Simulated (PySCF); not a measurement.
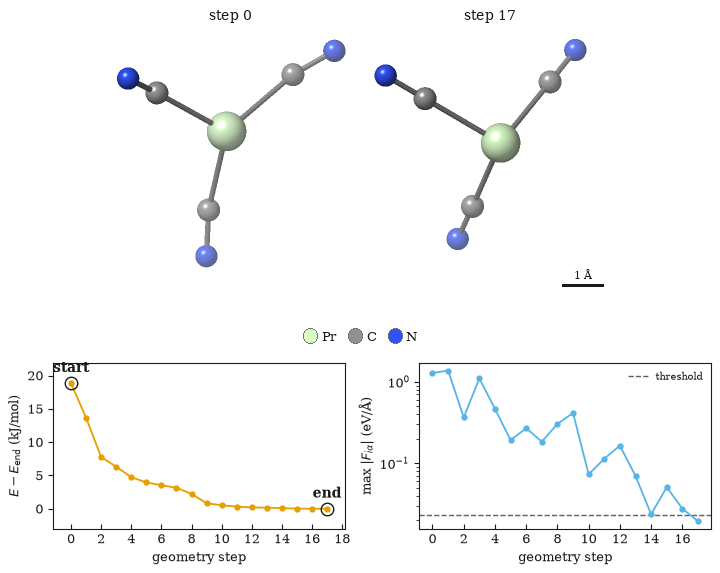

First and last geometry of a relaxation of PrC3N3 (charge +1), with the history of the run. The picture is a ball-and-stick view, seen at a tilt.

The start is a saddle point found before, displaced along its imaginary mode.

The calculation used RKS PBE0, Pr lcecp-2-SVP with ECP47, C def2-SVP, N def2-SVP; non-relativistic Hamiltonian with scalar-relativistic core potentials; density fitting in PySCF. Set-up: symmetry kept (C3v).

### Read the history and describe the run.

It converged. Over 17 geometry steps the energy falls by 18.9 kJ/mol. Largest force component: 1.3 eV/Å at the start, 0.019 eV/Å at the end. The Pr atom moves most after the best rigid fit: 0.71 Å. By element the largest moves are Pr 0.71 Å, N 0.51 Å, C 0.27 Å. Among the contacts that change: C–Pr 2.290 → 2.254 Å, C–N 1.182 → 1.171 Å. Among the angles between lasting bonds that change: Pr–C–N 163.4° → 179.2°, C–Pr–C 117.9° → 106.4°.

Run time: the PySCF run behind this (7 atoms in its input) took 1.8 min (wall time) on 2 threads of Arm Neoverse V1. The host was shared with other jobs.
